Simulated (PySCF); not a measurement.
# H5OSm (Sm(H)3(H2O)): the cost of one run

Method: PBE0, Sm lcecp-1-SVP with ECP51, H def2-SVP, O def2-SVP; scalar-relativistic core potentials, no spin–orbit coupling; program: PySCF 2.14.0.

1 further run of the same task is left out (for a known fault of the program).

### 1 Starting geometry

7 atoms, charge 0, spin multiplicity 1.

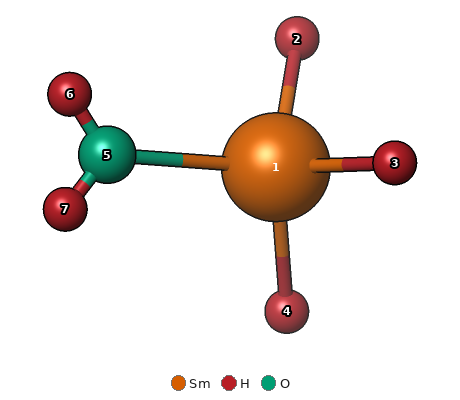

The starting geometry (samarium orange, hydrogen red, oxygen teal); atoms are numbered from 1 in the order of the file.

Coordinates:

```xyz
7
charge 0, multiplicity 1
Sm    0.0000    0.0000    0.0000
H     1.2918    1.2918    1.2918
H    -1.2918   -1.2918    1.2918
H     1.2918   -1.2918   -1.2918
O    -1.4419    1.4419   -1.4419
H    -1.7826    2.3270   -1.2381
H    -1.7826    1.2381   -2.3270
```

Formal oxidation states: Sm +3. Each metal's 5 4f electrons lie in its core potential, so multiplicities, spins and levels count the valence alone.

### 2 SCF at the start, singlet

Input file run.py (the lines that set the calculation):

```python
mol = gto.M(atom='''
Sm     0.00000     0.00000     0.00000
H      1.29180     1.29180     1.29180
H     -1.29180    -1.29180     1.29180
H      1.29180    -1.29180    -1.29180
O     -1.44190     1.44190    -1.44190
H     -1.78260     2.32700    -1.23810
H     -1.78260     1.23810    -2.32700''',
    basis={'Sm': 'lcecp-1-SVP', 'H': 'def2-SVP', 'O': 'def2-SVP'},
    ecp={'Sm': 'lcecp-1-SVP'},
    charge=0, spin=0)
mf = dft.RKS(mol, xc='PBE0')
mf.grids.atom_grid = (50, 194)  # f atoms: unpruned, at least (60, 302)
mf = mf.density_fit()  # fitting sets: Sm AutoAux, H def2-universal-JKFIT, O def2-universal-JKFIT
mf.conv_tol = 1e-08; mf.max_cycle = 55
mf.kernel(dm0)  # dm0: free metal ions and neutral atoms
```

Launch:

```bash
OMP_NUM_THREADS=2 python run.py
```

**Question.** How long does this run take on 2 threads of Intel Xeon 6975P-C (Granite Rapids), shared host, and how much memory does it need?

About 2 s, with a peak of 0.46 GiB.
